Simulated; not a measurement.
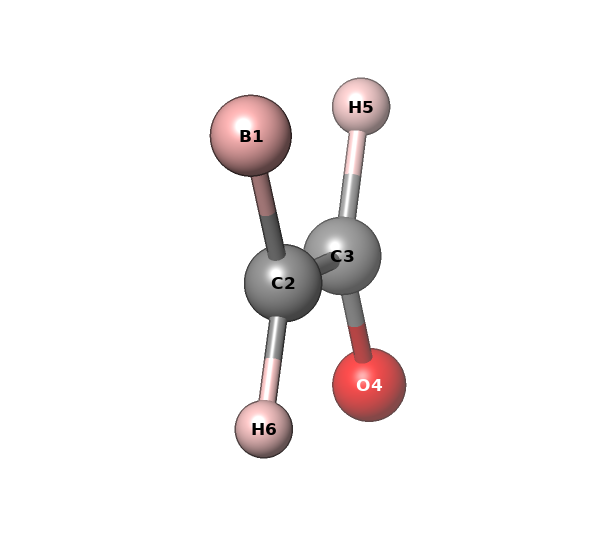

C3 lies behind C2. The molecule seen a little off the C2–C3 bond, C2 in front. Depth is shown by fading: the farther an atom, the more it takes the colour of the background. State: neutral, doublet. The geometry was computed by an optimisation with PBE-D4/def2-SVP. No frequency run is at hand to confirm it as a minimum.

What is the torsion angle B1–C2–C3–O4? The sign is positive where the front bond must turn clockwise to cover the back bond.

180°, antiperiplanar (anti).

Time and hardware: the calculation behind this (6 atoms in its input) needed 7.5 s of wall time on 2 threads of AMD EPYC 9B45. The host was shared, so the time is rough. The program was a development build.
